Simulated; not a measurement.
**Molecular dynamics of HfCl₂F₂ (part 1 of 3)**

HfCl₂F₂, computed with RKS PBE/def2-SVP.

It belongs to a series of runs on one base structure; here: dynamics from the start.

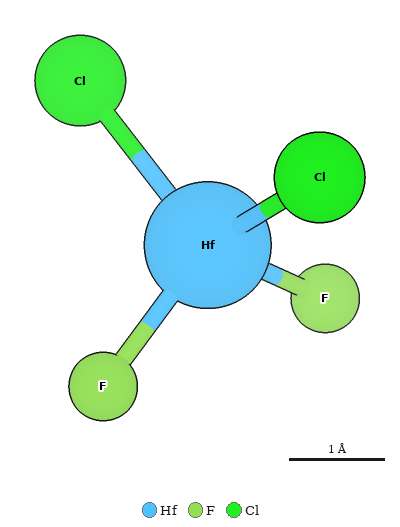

The structure as given in the input (ball-and-stick view, seen at a tilt). Sticks mark near contacts.

**Input**
```yaml
crystal:
  periodic: [false, false, false]
  atoms:
    - { symbol: Hf, position_ang: [-0.030824, 0.0, -0.021679] }
    - { symbol: F, position_ang: [-0.010179, 0.0, 1.884142] }
    - { symbol: F, position_ang: [1.773048, 0.0, -0.637024] }
    - { symbol: Cl, position_ang: [-1.119372, 1.935552, -0.79157] }
    - { symbol: Cl, position_ang: [-1.119372, -1.935552, -0.79157] }
basis:
  gaussian: { orbitals: def2-SVP }
hamiltonian:
  xc: pbe
md:
  timestep: 1.0
  n_steps: 150
  ensemble: nvt_langevin
  temperature: 1000.0
  initial_velocities: maxwell_boltzmann
  seed: 477653
  friction: 0.005
  temperature_schedule:
    - { n_steps: 37, end_temperature: 1000.0 }
    - { n_steps: 113, end_temperature: 2000.0 }
```

Machine: 1 thread of Arm Neoverse V2, 24 GiB of memory available, shared host.

Run as:
```bash
dft run input.yaml --threads 1 --pin off --max-ram 2048MiB --backend cpu --events-out ev --progress --plain --runs-dir out
```

**The program's output**
```
Engine: dft, aarch64-unknown-linux-gnu
Functional definition: PBE
  parameter kappa = 0.804
  parameter beta = 0.06672455060314922
  exchange = pbe_x(kappa = kappa, mu = beta*pi^2/3)
  correlation = pbe_c(beta = beta)
1000 factors; their error is unknown
mean field evaluation 1: about -31763.9845 eV, gradient 5.0e1 eV
mean field evaluation 2: about -31704.9680 eV, gradient 2.0e2 eV
mean field evaluation 4: about -31768.1125 eV, gradient 6.1e0 eV
mean field evaluation 8: about -31768.1902 eV, gradient 1.6e-1 eV
mean field evaluation 16: about -31768.0989 eV, gradient 6.3e-5 eV
mean field -31768.09886954 eV, -1167.4561002649 hartree, gradient 6.2e-5 eV, S^2 0.000000; 0 other end points of the search recorded, 0 dependent functions left out
the calculation of the forces begins
reference -31768.09894005 eV, -1167.4561028558 hartree; 32, 32 occupied and 64, 64 virtual orbitals, 1000 factors
md step     0: t =     0.00 fs  T =   800.0 K (target 1000.0 K)  F+E_penalty+E_count = -31768.09886954 eV  E_kin = 0.517040 eV  (28 SCF iters)
these checks for a lower state are left out or cut short: starts, cluster_reference, orbital_swaps, neighbouring_geometries, increment
1000 factors; their error is unknown
mean field -31768.09672258 eV, -1167.4560213655 hartree, gradient 9.5e-6 eV, S^2 0.000000; 0 other end points of the search recorded, 0 dependent functions left out
the calculation of the forces begins
reference -31768.09679321 eV, -1167.4560239612 hartree; 32, 32 occupied and 64, 64 virtual orbitals, 1000 factors
md step     1: t =     1.00 fs  T =   773.3 K (target 1000.0 K)  F+E_penalty+E_count = -31768.09672258 eV  E_kin = 0.499793 eV  (31 SCF iters)
[... from here on the SCF iterations and repeated set-up lines of each step are left out, up to the last step ...]
md step     2: t =     2.00 fs  T =   813.8 K (target 1000.0 K)  F+E_penalty+E_count = -31768.09095930 eV  E_kin = 0.525946 eV  (31 SCF iters)
md step     3: t =     3.00 fs  T =   755.7 K (target 1000.0 K)  F+E_penalty+E_count = -31768.08231462 eV  E_kin = 0.488413 eV  (31 SCF iters)
md step     4: t =     4.00 fs  T =   833.1 K (target 1000.0 K)  F+E_penalty+E_count = -31768.07137362 eV  E_kin = 0.538448 eV  (31 SCF iters)
md step     5: t =     5.00 fs  T =   738.6 K (target 1000.0 K)  F+E_penalty+E_count = -31768.05854303 eV  E_kin = 0.477362 eV  (31 SCF iters)
md step     6: t =     6.00 fs  T =   737.6 K (target 1000.0 K)  F+E_penalty+E_count = -31768.04440969 eV  E_kin = 0.476685 eV  (31 SCF iters)
md step     7: t =     7.00 fs  T =   614.5 K (target 1000.0 K)  F+E_penalty+E_count = -31768.02980042 eV  E_kin = 0.397165 eV  (31 SCF iters)
md step     8: t =     8.00 fs  T =   610.0 K (target 1000.0 K)  F+E_penalty+E_count = -31768.01531027 eV  E_kin = 0.394265 eV  (31 SCF iters)
md step     9: t =     9.00 fs  T =   543.2 K (target 1000.0 K)  F+E_penalty+E_count = -31768.00104136 eV  E_kin = 0.351041 eV  (31 SCF iters)
md step    10: t =    10.00 fs  T =   541.0 K (target 1000.0 K)  F+E_penalty+E_count = -31767.98741474 eV  E_kin = 0.349637 eV  (31 SCF iters)
md step    11: t =    11.00 fs  T =   561.3 K (target 1000.0 K)  F+E_penalty+E_count = -31767.97496147 eV  E_kin = 0.362767 eV  (31 SCF iters)
md step    12: t =    12.00 fs  T =   531.8 K (target 1000.0 K)  F+E_penalty+E_count = -31767.96531384 eV  E_kin = 0.343697 eV  (31 SCF iters)
md step    13: t =    13.00 fs  T =   512.6 K (target 1000.0 K)  F+E_penalty+E_count = -31767.95745824 eV  E_kin = 0.331325 eV  (31 SCF iters)
md step    14: t =    14.00 fs  T =   506.4 K (target 1000.0 K)  F+E_penalty+E_count = -31767.95082330 eV  E_kin = 0.327305 eV  (31 SCF iters)
md step    15: t =    15.00 fs  T =   496.0 K (target 1000.0 K)  F+E_penalty+E_count = -31767.94601402 eV  E_kin = 0.320543 eV  (31 SCF iters)
md step    16: t =    16.00 fs  T =   535.9 K (target 1000.0 K)  F+E_penalty+E_count = -31767.94202764 eV  E_kin = 0.346336 eV  (31 SCF iters)
md step    17: t =    17.00 fs  T =   499.9 K (target 1000.0 K)  F+E_penalty+E_count = -31767.93771568 eV  E_kin = 0.323063 eV  (31 SCF iters)
md step    18: t =    18.00 fs  T =   474.5 K (target 1000.0 K)  F+E_penalty+E_count = -31767.93507287 eV  E_kin = 0.306655 eV  (50 SCF iters)
md step    19: t =    19.00 fs  T =   540.9 K (target 1000.0 K)  F+E_penalty+E_count = -31767.93542420 eV  E_kin = 0.349614 eV  (31 SCF iters)
md step    20: t =    20.00 fs  T =   480.8 K (target 1000.0 K)  F+E_penalty+E_count = -31767.93674286 eV  E_kin = 0.310762 eV  (31 SCF iters)
md step    21: t =    21.00 fs  T =   447.9 K (target 1000.0 K)  F+E_penalty+E_count = -31767.93968332 eV  E_kin = 0.289491 eV  (32 SCF iters)
md step    22: t =    22.00 fs  T =   442.8 K (target 1000.0 K)  F+E_penalty+E_count = -31767.94474607 eV  E_kin = 0.286185 eV  (31 SCF iters)
md step    23: t =    23.00 fs  T =   436.2 K (target 1000.0 K)  F+E_penalty+E_count = -31767.95047640 eV  E_kin = 0.281913 eV  (32 SCF iters)
md step    24: t =    24.00 fs  T =   448.9 K (target 1000.0 K)  F+E_penalty+E_count = -31767.95717843 eV  E_kin = 0.290112 eV  (32 SCF iters)
md step    25: t =    25.00 fs  T =   510.7 K (target 1000.0 K)  F+E_penalty+E_count = -31767.96432821 eV  E_kin = 0.330051 eV  (32 SCF iters)
md step    26: t =    26.00 fs  T =   487.1 K (target 1000.0 K)  F+E_penalty+E_count = -31767.97066175 eV  E_kin = 0.314791 eV  (32 SCF iters)
md step    27: t =    27.00 fs  T =   498.2 K (target 1000.0 K)  F+E_penalty+E_count = -31767.97560099 eV  E_kin = 0.321983 eV  (31 SCF iters)
md step    28: t =    28.00 fs  T =   467.8 K (target 1000.0 K)  F+E_penalty+E_count = -31767.97929348 eV  E_kin = 0.302363 eV  (31 SCF iters)
md step    29: t =    29.00 fs  T =   464.7 K (target 1000.0 K)  F+E_penalty+E_count = -31767.98171734 eV  E_kin = 0.300308 eV  (31 SCF iters)
md step    30: t =    30.00 fs  T =   499.3 K (target 1000.0 K)  F+E_penalty+E_count = -31767.98208053 eV  E_kin = 0.322708 eV  (31 SCF iters)
md step    31: t =    31.00 fs  T =   457.7 K (target 1000.0 K)  F+E_penalty+E_count = -31767.98017573 eV  E_kin = 0.295826 eV  (31 SCF iters)
md step    32: t =    32.00 fs  T =   510.6 K (target 1000.0 K)  F+E_penalty+E_count = -31767.97563941 eV  E_kin = 0.330021 eV  (31 SCF iters)
md step    33: t =    33.00 fs  T =   466.1 K (target 1000.0 K)  F+E_penalty+E_count = -31767.96841771 eV  E_kin = 0.301241 eV  (31 SCF iters)
md step    34: t =    34.00 fs  T =   500.9 K (target 1000.0 K)  F+E_penalty+E_count = -31767.95890803 eV  E_kin = 0.323761 eV  (31 SCF iters)
md step    35: t =    35.00 fs  T =   418.4 K (target 1000.0 K)  F+E_penalty+E_count = -31767.94750552 eV  E_kin = 0.270442 eV  (31 SCF iters)
md step    36: t =    36.00 fs  T =   473.6 K (target 1000.0 K)  F+E_penalty+E_count = -31767.93404251 eV  E_kin = 0.306076 eV  (31 SCF iters)
md step    37: t =    37.00 fs  T =   428.9 K (target 1000.0 K)  F+E_penalty+E_count = -31767.91847647 eV  E_kin = 0.277207 eV  (31 SCF iters)
md step    38: t =    38.00 fs  T =   441.9 K (target 1004.4 K)  F+E_penalty+E_count = -31767.90211489 eV  E_kin = 0.285598 eV  (31 SCF iters)
md step    39: t =    39.00 fs  T =   414.5 K (target 1013.3 K)  F+E_penalty+E_count = -31767.88498081 eV  E_kin = 0.267896 eV  (31 SCF iters)
md step    40: t =    40.00 fs  T =   386.7 K (target 1022.1 K)  F+E_penalty+E_count = -31767.86752889 eV  E_kin = 0.249941 eV  (31 SCF iters)
md step    41: t =    41.00 fs  T =   343.0 K (target 1031.0 K)  F+E_penalty+E_count = -31767.85187301 eV  E_kin = 0.221677 eV  (31 SCF iters)
md step    42: t =    42.00 fs  T =   394.2 K (target 1039.8 K)  F+E_penalty+E_count = -31767.83911052 eV  E_kin = 0.254740 eV  (31 SCF iters)
md step    43: t =    43.00 fs  T =   440.8 K (target 1048.7 K)  F+E_penalty+E_count = -31767.82973248 eV  E_kin = 0.284859 eV  (31 SCF iters)
md step    44: t =    44.00 fs  T =   349.1 K (target 1057.5 K)  F+E_penalty+E_count = -31767.82482011 eV  E_kin = 0.225632 eV  (31 SCF iters)
md step    45: t =    45.00 fs  T =   374.0 K (target 1066.4 K)  F+E_penalty+E_count = -31767.82346291 eV  E_kin = 0.241741 eV  (31 SCF iters)
md step    46: t =    46.00 fs  T =   317.4 K (target 1075.2 K)  F+E_penalty+E_count = -31767.82287044 eV  E_kin = 0.205166 eV  (31 SCF iters)
md step    47: t =    47.00 fs  T =   317.4 K (target 1084.1 K)  F+E_penalty+E_count = -31767.82111973 eV  E_kin = 0.205146 eV  (31 SCF iters)
md step    48: t =    48.00 fs  T =   302.2 K (target 1092.9 K)  F+E_penalty+E_count = -31767.81897732 eV  E_kin = 0.195315 eV  (31 SCF iters)
md step    49: t =    49.00 fs  T =   296.9 K (target 1101.8 K)  F+E_penalty+E_count = -31767.81649712 eV  E_kin = 0.191888 eV  (31 SCF iters)
md step    50: t =    50.00 fs  T =   332.6 K (target 1110.6 K)  F+E_penalty+E_count = -31767.81405691 eV  E_kin = 0.214931 eV  (31 SCF iters)
md step    51: t =    51.00 fs  T =   289.1 K (target 1119.5 K)  F+E_penalty+E_count = -31767.81288834 eV  E_kin = 0.186827 eV  (49 SCF iters)
md step    52: t =    52.00 fs  T =   364.4 K (target 1128.3 K)  F+E_penalty+E_count = -31767.81301897 eV  E_kin = 0.235504 eV  (31 SCF iters)
md step    53: t =    53.00 fs  T =   385.7 K (target 1137.2 K)  F+E_penalty+E_count = -31767.81579541 eV  E_kin = 0.249303 eV  (31 SCF iters)
md step    54: t =    54.00 fs  T =   430.2 K (target 1146.0 K)  F+E_penalty+E_count = -31767.81971285 eV  E_kin = 0.278059 eV  (31 SCF iters)
md step    55: t =    55.00 fs  T =   510.4 K (target 1154.9 K)  F+E_penalty+E_count = -31767.82256923 eV  E_kin = 0.329874 eV  (31 SCF iters)
md step    56: t =    56.00 fs  T =   556.8 K (target 1163.7 K)  F+E_penalty+E_count = -31767.82481932 eV  E_kin = 0.359865 eV  (31 SCF iters)
md step    57: t =    57.00 fs  T =   544.9 K (target 1172.6 K)  F+E_penalty+E_count = -31767.82607391 eV  E_kin = 0.352146 eV  (31 SCF iters)
md step    58: t =    58.00 fs  T =   569.9 K (target 1181.4 K)  F+E_penalty+E_count = -31767.82521006 eV  E_kin = 0.368329 eV  (31 SCF iters)
md step    59: t =    59.00 fs  T =   493.4 K (target 1190.3 K)  F+E_penalty+E_count = -31767.82280089 eV  E_kin = 0.318893 eV  (31 SCF iters)
md step    60: t =    60.00 fs  T =   511.9 K (target 1199.1 K)  F+E_penalty+E_count = -31767.81960138 eV  E_kin = 0.330861 eV  (31 SCF iters)
md step    61: t =    61.00 fs  T =   519.0 K (target 1208.0 K)  F+E_penalty+E_count = -31767.81448342 eV  E_kin = 0.335426 eV  (31 SCF iters)
md step    62: t =    62.00 fs  T =   575.5 K (target 1216.8 K)  F+E_penalty+E_count = -31767.80685678 eV  E_kin = 0.371952 eV  (31 SCF iters)
md step    63: t =    63.00 fs  T =   575.8 K (target 1225.7 K)  F+E_penalty+E_count = -31767.79680570 eV  E_kin = 0.372112 eV  (31 SCF iters)
md step    64: t =    64.00 fs  T =   601.8 K (target 1234.5 K)  F+E_penalty+E_count = -31767.78373968 eV  E_kin = 0.388932 eV  (31 SCF iters)
md step    65: t =    65.00 fs  T =   615.1 K (target 1243.4 K)  F+E_penalty+E_count = -31767.76750056 eV  E_kin = 0.397526 eV  (31 SCF iters)
md step    66: t =    66.00 fs  T =   565.4 K (target 1252.2 K)  F+E_penalty+E_count = -31767.75061973 eV  E_kin = 0.365416 eV  (32 SCF iters)
md step    67: t =    67.00 fs  T =   585.6 K (target 1261.1 K)  F+E_penalty+E_count = -31767.73490158 eV  E_kin = 0.378481 eV  (32 SCF iters)
md step    68: t =    68.00 fs  T =   621.8 K (target 1269.9 K)  F+E_penalty+E_count = -31767.72049302 eV  E_kin = 0.401893 eV  (31 SCF iters)
md step    69: t =    69.00 fs  T =   639.3 K (target 1278.8 K)  F+E_penalty+E_count = -31767.70713881 eV  E_kin = 0.413207 eV  (31 SCF iters)
md step    70: t =    70.00 fs  T =   688.5 K (target 1287.6 K)  F+E_penalty+E_count = -31767.69324170 eV  E_kin = 0.444961 eV  (32 SCF iters)
md step    71: t =    71.00 fs  T =   732.4 K (target 1296.5 K)  F+E_penalty+E_count = -31767.67990241 eV  E_kin = 0.473371 eV  (31 SCF iters)
md step    72: t =    72.00 fs  T =   658.7 K (target 1305.3 K)  F+E_penalty+E_count = -31767.67003857 eV  E_kin = 0.425689 eV  (31 SCF iters)
md step    73: t =    73.00 fs  T =   688.9 K (target 1314.2 K)  F+E_penalty+E_count = -31767.66278373 eV  E_kin = 0.445226 eV  (31 SCF iters)
md step    74: t =    74.00 fs  T =   601.7 K (target 1323.0 K)  F+E_penalty+E_count = -31767.65806598 eV  E_kin = 0.388859 eV  (31 SCF iters)
md step    75: t =    75.00 fs  T =   649.3 K (target 1331.9 K)  F+E_penalty+E_count = -31767.65575257 eV  E_kin = 0.419614 eV  (31 SCF iters)
md step    76: t =    76.00 fs  T =   633.6 K (target 1340.7 K)  F+E_penalty+E_count = -31767.65681422 eV  E_kin = 0.409502 eV  (31 SCF iters)
md step    77: t =    77.00 fs  T =   691.8 K (target 1349.6 K)  F+E_penalty+E_count = -31767.66226585 eV  E_kin = 0.447105 eV  (32 SCF iters)
md step    78: t =    78.00 fs  T =   729.3 K (target 1358.4 K)  F+E_penalty+E_count = -31767.67355589 eV  E_kin = 0.471320 eV  (32 SCF iters)
md step    79: t =    79.00 fs  T =   838.3 K (target 1367.3 K)  F+E_penalty+E_count = -31767.69254280 eV  E_kin = 0.541793 eV  (31 SCF iters)
md step    80: t =    80.00 fs  T =   892.7 K (target 1376.1 K)  F+E_penalty+E_count = -31767.71668709 eV  E_kin = 0.576965 eV  (31 SCF iters)
md step    81: t =    81.00 fs  T =   872.9 K (target 1385.0 K)  F+E_penalty+E_count = -31767.74212161 eV  E_kin = 0.564162 eV  (31 SCF iters)
md step    82: t =    82.00 fs  T =   905.3 K (target 1393.8 K)  F+E_penalty+E_count = -31767.76714811 eV  E_kin = 0.585067 eV  (31 SCF iters)
md step    83: t =    83.00 fs  T =   939.5 K (target 1402.7 K)  F+E_penalty+E_count = -31767.79394845 eV  E_kin = 0.607205 eV  (51 SCF iters)
md step    84: t =    84.00 fs  T =  1084.5 K (target 1411.5 K)  F+E_penalty+E_count = -31767.82201490 eV  E_kin = 0.700885 eV  (31 SCF iters)
md step    85: t =    85.00 fs  T =  1195.5 K (target 1420.4 K)  F+E_penalty+E_count = -31767.85002114 eV  E_kin = 0.772629 eV  (31 SCF iters)
md step    86: t =    86.00 fs  T =  1227.5 K (target 1429.2 K)  F+E_penalty+E_count = -31767.87738746 eV  E_kin = 0.793343 eV  (31 SCF iters)
md step    87: t =    87.00 fs  T =  1260.9 K (target 1438.1 K)  F+E_penalty+E_count = -31767.90224494 eV  E_kin = 0.814925 eV  (31 SCF iters)
md step    88: t =    88.00 fs  T =  1250.3 K (target 1446.9 K)  F+E_penalty+E_count = -31767.92384088 eV  E_kin = 0.808058 eV  (31 SCF iters)
md step    89: t =    89.00 fs  T =  1317.1 K (target 1455.8 K)  F+E_penalty+E_count = -31767.94125056 eV  E_kin = 0.851247 eV  (31 SCF iters)
md step    90: t =    90.00 fs  T =  1440.6 K (target 1464.6 K)  F+E_penalty+E_count = -31767.95226397 eV  E_kin = 0.931055 eV  (31 SCF iters)
md step    91: t =    91.00 fs  T =  1400.1 K (target 1473.5 K)  F+E_penalty+E_count = -31767.95491257 eV  E_kin = 0.904861 eV  (30 SCF iters)
md step    92: t =    92.00 fs  T =  1340.1 K (target 1482.3 K)  F+E_penalty+E_count = -31767.94907056 eV  E_kin = 0.866101 eV  (31 SCF iters)
md step    93: t =    93.00 fs  T =  1177.4 K (target 1491.2 K)  F+E_penalty+E_count = -31767.93580796 eV  E_kin = 0.760937 eV  (31 SCF iters)
md step    94: t =    94.00 fs  T =  1077.8 K (target 1500.0 K)  F+E_penalty+E_count = -31767.91784134 eV  E_kin = 0.696582 eV  (31 SCF iters)
```

The PBE/def2-SVP dynamics run behind this (5 atoms in its input) needed 10 min of wall time on one thread of Arm Neoverse V2. The machine was shared with other jobs. The program was a development build.
